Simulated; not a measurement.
# C2H4ClOSb: energies of removing a hydrogen

Wanted for C2H4ClOSb: energies of removing a hydrogen.

All numbers are computed with the Python package of the program. Level of theory: r2SCAN0/def2-TZVP.

### 1 The system

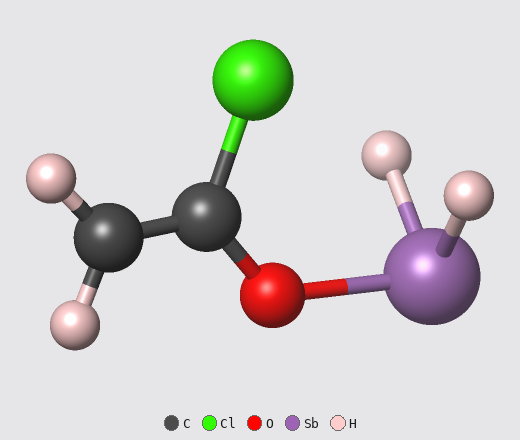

The structure that the script starts from, seen from a chosen angle (carbon dark grey, chlorine green, oxygen red, antimony purple, hydrogen pink).

The script reads c2h4closb.xyz:

```xyz
9

C    -0.52470    1.21150    1.29590
C    -0.08070    0.35470    0.44160
Cl    1.47730   -0.33030    0.74900
O    -0.75320   -0.00600   -0.67780
Sb   -0.21040   -1.39780   -2.09330
H    -0.01260    1.58010    2.15610
H    -1.52060    1.69580    1.11070
H     1.42030   -0.63660   -2.20630
H     0.29320   -2.51770   -0.79290
```

### 2 The script

bde_c2h4closb.py reads:

```python
# -*- coding: utf-8 -*-
"""X-H bond energies of C2H4ClOSb without relaxation."""

import dft as az


def single_point(molecule, charge=0, unpaired=0):
    calc = molecule.calculation().basis(gaussian="def2-TZVP").functional("r2scan0")
    if charge:
        calc = calc.charge(charge)
    if unpaired:
        calc = calc.spin("collinear", total=unpaired)
    return calc.run(threads=1, backend="cpu").report["free_energy_ev"]

def without(molecule, index):
    rest = az.Crystal.molecule()
    for i, site in enumerate(molecule.cartesian_sites):
        if i != index:
            rest = rest.atom(site.symbol, site.position_ang)
    return rest


def main():
    geometry = az.Crystal.molecule_from_extxyz("c2h4closb.xyz")

    whole = single_point(geometry, 0)
    hydrogen = single_point(az.Crystal.molecule().atom("H", (0, 0, 0)), 0, 1)
    print(f"E(molecule) = {whole:.5f} eV, E(H) = {hydrogen:.5f} eV")
    for index in [6, 8]:
        radical = single_point(without(geometry, index), 0, 1)
        print(f"H{index}: homolysis {23.060548 * (radical + hydrogen - whole):.1f} kcal/mol")
        anion = single_point(without(geometry, index), -1)
        print(f"H{index}: loss of a proton {23.060548 * (anion - whole):.1f} kcal/mol")


if __name__ == "__main__":
    main()
```

### 3 The input behind the calls

The engine receives this input (first run):

```yaml
crystal:
  periodic: [false, false, false]
  atoms:
    - { symbol: C, position_ang: [-0.5247, 1.2115, 1.2959] }
    - { symbol: C, position_ang: [-0.0807, 0.3547, 0.4416] }
    - { symbol: Cl, position_ang: [1.4773, -0.3303, 0.749] }
    - { symbol: O, position_ang: [-0.7532, -0.006, -0.6778] }
    - { symbol: Sb, position_ang: [-0.2104, -1.3978, -2.0933] }
    - { symbol: H, position_ang: [-0.0126, 1.5801, 2.1561] }
    - { symbol: H, position_ang: [-1.5206, 1.6958, 1.1107] }
    - { symbol: H, position_ang: [1.4203, -0.6366, -2.2063] }
    - { symbol: H, position_ang: [0.2932, -2.5177, -0.7929] }
basis:
  gaussian:
    orbitals: def2-TZVP
hamiltonian:
  xc: r2scan0
```

### 4 Launch

On the command line:

```sh
$ python bde_c2h4closb.py
```

Standard output:

```text
E(molecule) = -23245.16275 eV, E(H) = -13.60215 eV
H6: homolysis 115.4 kcal/mol
H6: loss of a proton 409.9 kcal/mol
H8: homolysis 63.5 kcal/mol
H8: loss of a proton 343.0 kcal/mol
```

Run time: 2.3 min. Hardware: 1 thread of Arm Neoverse V1, shared host; peak memory 0.73 GiB.

### 5 What changed from run to run

The engine's inputs for some of the other runs:

Run 2, against run 1:

```diff
@@ -4,9 +4 @@
-    - { symbol: C, position_ang: [-0.5247, 1.2115, 1.2959] }
-    - { symbol: C, position_ang: [-0.0807, 0.3547, 0.4416] }
-    - { symbol: Cl, position_ang: [1.4773, -0.3303, 0.749] }
-    - { symbol: O, position_ang: [-0.7532, -0.006, -0.6778] }
-    - { symbol: Sb, position_ang: [-0.2104, -1.3978, -2.0933] }
-    - { symbol: H, position_ang: [-0.0126, 1.5801, 2.1561] }
-    - { symbol: H, position_ang: [-1.5206, 1.6958, 1.1107] }
-    - { symbol: H, position_ang: [1.4203, -0.6366, -2.2063] }
-    - { symbol: H, position_ang: [0.2932, -2.5177, -0.7929] }
+    - { symbol: H, position_ang: [0.0, 0.0, 0.0] }
@@ -17,0 +10,3 @@
+magnetization:
+  spin_polarized: true
+  initial_magnetization: 1.0
```

Run 4, against run 1:

```diff
@@ -10 +9,0 @@
-    - { symbol: H, position_ang: [-1.5206, 1.6958, 1.1107] }
@@ -17,0 +17 @@
+total_charge: -1.0
```

Run 5, against run 1:

```diff
@@ -12 +11,0 @@
-    - { symbol: H, position_ang: [0.2932, -2.5177, -0.7929] }
@@ -17,0 +17,3 @@
+magnetization:
+  spin_polarized: true
+  initial_magnetization: 1.0
```

### 6 What the script built

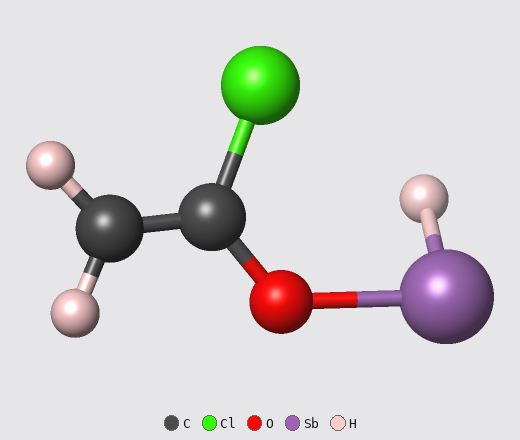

The system of run 6 as the script built it (8 atoms; carbon dark grey, chlorine green, oxygen red, antimony purple, hydrogen pink).

### 7 What each run gave

One row for each of the 6 runs:

| run | system | unpaired or total moment | energy (eV) | <S²> | SCF cycles | CPU time (s) |
| --- | --- | --- | --- | --- | --- | --- |
| 1 | C2H4ClOSb | not set | -23245.1627 | 0.00 | 21 | 19 |
| 2 | H | 1 | -13.6022 | 0.75 | 8 | 0.3 |
| 3 | C2H3ClOSb | 1 | -23226.5550 | 0.77 | 33 | 46 |
| 4 | C2H3ClOSb, charge -1 | not set | -23227.3891 | 0.00 | 20 | 16 |
| 5 | C2H3ClOSb | 1 | -23228.8079 | 0.76 | 28 | 41 |
| 6 | C2H3ClOSb, charge -1 | not set | -23230.2893 | 0.00 | 18 | 16 |

Totals carry meaning only in balanced differences at one level of theory.

### 8 Outcome

```
                                              quantity                               value
weakest bond to hydrogen among those tried (homolysis)  H8 (counted from 0), 63.5 kcal/mol
            easiest loss of a proton among those tried                  H8, 343.0 kcal/mol
                                         runs compared                                   6
```

In words: Atoms are numbered as in the script, from 0. The fragments aren't relaxed and zero-point energy is left out, so these aren't bond dissociation enthalpies. Losing a bare proton in the gas phase costs far more than homolysis, as charges must be parted. All 6 runs converged, in 8 to 33 cycles. Notes:
- The geometry is a force-field or estimated start, not a minimum of this method, and the basis set is short of its limit. All parts are taken at fixed geometry, without zero-point energy.
- def2 sets replace the cores of elements past krypton by effective core potentials.
- The spin-orbit lowering of heavy atoms is left out.
- Anions want diffuse functions, which this basis lacks.
